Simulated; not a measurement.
**NBrO (nitrosyl bromide): B2PLYP/STO-3G**

What is the vertical singlet–triplet gap of NBrO (nitrosyl bromide) at B2PLYP/STO-3G? 

Program for the calculation: unnamed code.

51 further runs of the same task are left out: 13 that didn't finish, 38 set aside as unsound or not needed.

## Step 1: The system as given

NBrO has 3 atoms, charge 0, and is taken as a singlet. As SMILES, `O=NBr`. The coordinates come from a GFN2-xTB relaxation.

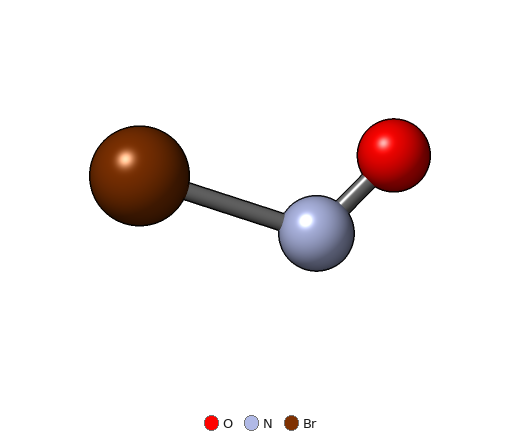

The structure, seen from a chosen angle (oxygen red, nitrogen light blue, bromine brown).

## Step 2: The energy at B2PLYP/STO-3G

Contents of run.yaml:

```yaml
crystal:
  periodic: [false, false, false]
  atoms:
    - {symbol: O, position_ang: [0.940720, -0.638530, 0.448830]}
    - {symbol: N, position_ang: [-0.074760, -0.582070, -0.103500]}
    - {symbol: Br, position_ang: [-0.865960, 1.220600, -0.345330]}
basis:
  gaussian:
    orbitals: STO-3G
accuracy: high
correlation:
  frozen_orbitals: {Br: 9, "N": 1, O: 1}
hamiltonian:
  xc: {name: B2PLYP}
```

Command:

```
$ dft run run.yaml --threads 1 --pin off --max-ram 2610MiB --events-out events.jsonl --progress --plain --runs-dir runs
```

What it wrote:

```text
Warning: RAYON_NUM_THREADS=1 ignored (pool sized by the plan → 1); use --threads N
Functional definition: B2PLYP
  name "B2PLYP"
  parameter a = 0.53
  parameter c = 0.27
  exchange = (1 - a)*b88_x + a*exact_x
  correlation = (1 - c)*lyp_c + c*(mp2_os + mp2_ss)
396 factors; integrals over basis functions are off by at most 2.2e-8 eV
mean field evaluation 1: about -72749.9014 eV, gradient 2.0e1 eV
mean field evaluation 2: about -72749.9385 eV, gradient 2.0e1 eV
mean field evaluation 4: about -72752.0489 eV, gradient 5.0e0 eV
mean field evaluation 8: about -72752.1359 eV, gradient 9.1e-2 eV
mean field evaluation 16: about -72752.1359 eV, gradient 1.1e-6 eV
mean field -72752.13590748 eV, -2673.5916814309 hartree, gradient 1.7e-8 eV, S^2 0.000000; 0 other end points of the search recorded, 0 dependent functions left out
11 core orbitals not correlated: weight in the atoms' cores, before any rotation towards them, 1.000 or more for the frozen orbitals, at most 0.000 for the correlated occupied ones
reference -72752.13592048 eV, -2673.5916819089 hartree; 14, 14 occupied and 3, 3 virtual orbitals, 396 factors
second order -5.66436304 eV of doubles, -0.00000000 eV of singles
Total energy: -72753.66529850 eV, -2673.6478855145 hartree
```

Run time: 2 s. Hardware: 1 thread of Arm Neoverse V1, shared host; peak memory 0.095 GiB.

## Step 3: The triplet

Contents of molecule.yaml:

```yaml
crystal:
  periodic: [false, false, false]
  atoms:
    - symbol: O
      position_ang: [0.940720, -0.638530, 0.448830]
    - symbol: N
      position_ang: [-0.074760, -0.582070, -0.103500]
    - symbol: Br
      position_ang: [-0.865960, 1.220600, -0.345330]
basis:
  gaussian:
    orbitals: STO-3G
hamiltonian:
  xc: {name: B2PLYP}
magnetization:
  spin_polarized: true
  initial_magnetization: 2
correlation:
  frozen_orbitals: {Br: 9, "N": 1, O: 1}
accuracy: high
```

Command:

```
$ dft run molecule.yaml --threads 1 --pin off --max-ram 2610MiB --events-out events.jsonl --progress --plain --runs-dir runs
```

What it wrote, cut to the lines that bear on the results:

```text
Warning: RAYON_NUM_THREADS=1 ignored (pool sized by the plan → 1); use --threads N
[... 2 set-up lines as earlier in the session ...]
[...]
396 factors; integrals over basis functions are off by at most 2.2e-8 eV
[...]
mean field -72751.06154825 eV, -2673.5521994574 hartree, gradient 5.5e-8 eV, S^2 2.022476; 0 other end points of the search recorded, 0 dependent functions left out
11 core orbitals not correlated: weight in the atoms' cores, before any rotation towards them, 1.000 or more for the frozen orbitals, at most 0.000 for the correlated occupied ones
reference -72751.06156124 eV, -2673.5521999349 hartree; 15, 13 occupied and 2, 4 virtual orbitals, 396 factors
second order -3.76029179 eV of doubles, -0.00000000 eV of singles
Total energy: -72752.07684002 eV, -2673.5895107420 hartree
```

It took 2.5 s on 1 thread of Arm Neoverse V1, shared host; peak memory 0.13 GiB.

## Step 4: What came out

At B2PLYP/STO-3G, 11 core orbitals frozen:

| quantity | value |
| --- | --- |
| singlet: total energy | -2673.64789 Eh |
| triplet: total energy | -2673.58951 Eh |
| triplet: ⟨S²⟩ | 2.022 |
| vertical energy of the triplet above the singlet | 1.588 eV |

In words: At this shape the triplet lies 1.59 eV (153 kJ/mol) above the singlet. In a minimal basis such a difference can be off by several eV, whatever the method.
